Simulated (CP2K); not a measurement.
# Core excitations of hydroxyacetaldehyde at the C K edge

Hydroxyacetaldehyde (C₂H₄O₂) as a free molecule: its C 1s excitations, computed by linear-response time-dependent DFT in CP2K (PBE with 45 % exact exchange, aug-cc-pVDZ basis) at a relaxed geometry; the core level is corrected by the GW2X method. Each line is drawn as a Gaussian of 0.4 eV full width. Dashed lines mark the ionisation thresholds.

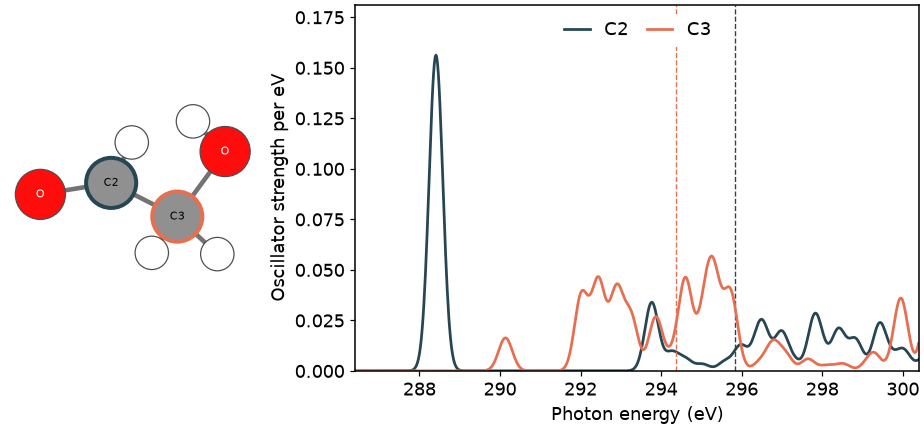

**Which C atom has its first maximum at the lowest photon energy?** C2 (bonded to C, O and H), at 288.4 eV.

**How far apart are the first maxima of C2 and C3?** 1.7 eV.

The level of C2 is the deepest: its ionisation energy, 295.8 eV, exceeds that of C3 by 1.5 eV. C 1s lines computed in this way lie anywhere from about right to 2.5 eV too high, depending on the molecule; vibrations are left out. Above the threshold the continuum is cut into single lines by the finite basis, so their positions mean little.

Measured cost: 14 s on 2 threads of Arm Neoverse V2, shared host (CP2K, core-level spectrum, PBEh(45%), all-electron, C2H4O2, 8 atoms, basis aug-cc-pVDZ).
